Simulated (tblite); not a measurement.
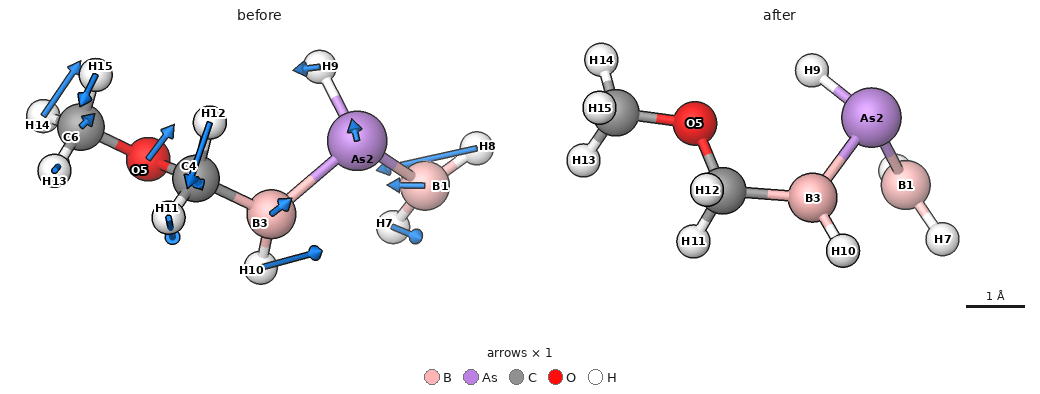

The structure of C2H9AsB2O before (left) and after (right) a relaxation, at one scale. The blue arrows give the displacements, at their true length.

The picture is a ball-and-stick view, seen at a tilt.

Computed with GFN2-xTB geometry optimisation, gas phase in tblite 0.8.0. 

**What changed between the two?**

The atom that moves furthest after the best rigid fit is H8 (1.98 Å). Largest moves by element: H 1.98 Å, O 0.82 Å, B 0.69 Å, As 0.44 Å, C 0.38 Å. Near-neighbour distances that change, for instance: B1–As2 2.045 → 1.939 Å, As2–B3 2.020 → 1.940 Å, As2–H9 1.568 → 1.492 Å, C4–H12 1.130 → 1.104 Å. Among the angles between lasting bonds that change: B1–As2–B3 110.3° → 93.2°, C4–O5–C6 108.1° → 113.7°, B3–C4–O5 106.1° → 110.7°. Over 210 geometry steps the energy falls by 1.563 eV. Cost: 2.1 s on 1 thread of Arm Neoverse N1 (shared host).
